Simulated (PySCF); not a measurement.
**GaS (doublet): density, localisation and related maps**

```xyz
2

Ga    0.0000    0.0000   -0.6588
S     0.0000    0.0000    1.4202
```

Level of theory: PBE0/cc-pVTZ(-PP), non-relativistic Hamiltonian with scalar-relativistic core potentials where named, at a bond length of 2.079 Å (PySCF 2.14.0).

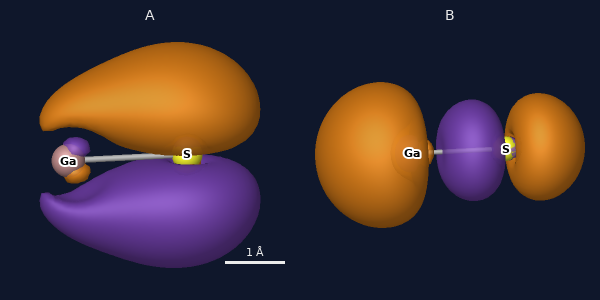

Figure 1. Two frontier α-spin orbitals, each drawn at the value that holds 80 % of its norm (orange and purple are the two phases), in no order; of a degenerate pair one member is drawn.

Q: Name the orbitals and rank them from lowest to highest energy.

A: Orbital B: σ, occupied in this spin, −7.60 eV; shared between the atoms (Ga 60 %, S 40 %).
Orbital A: π, occupied in this spin, −7.30 eV; mainly on S (85 %).

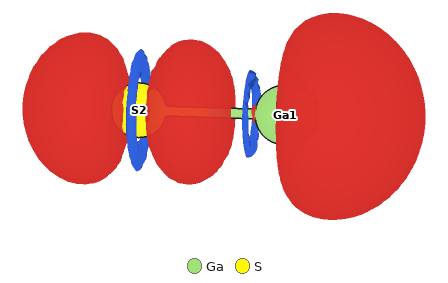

Figure 2. Isosurfaces of the spin density (α minus β) at +0.015 (red) and −0.015 e/Å³ (blue), seen from one side.

Q: Which atoms carry the spin?

A: The unpaired spin (1 electron) lies mostly on Ga1 (about 0.6) and S2 (about 0.4), in electrons by Hirshfeld's partition.

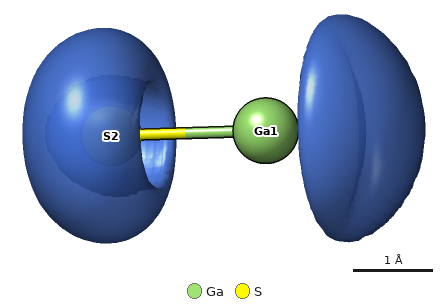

Figure 3. Isosurface of the electron localisation function at 0.8 (blue), seen from one side. Only the valence region is drawn (cores and ρ < 0.01 e/Å³ removed).

Q: Where are the electrons localised?

A: At this value the surface marks out one lobe on Ga, pointing away from the bonds (non-bonding electrons) and one region wrapped around S (its valence shell). Profiles from the grid: Ga–S (2.08 Å): the ELF peaks at about 0.70 in the valence shell of S, 0.9 Å from its nucleus, and is about 0.55 at the midpoint.
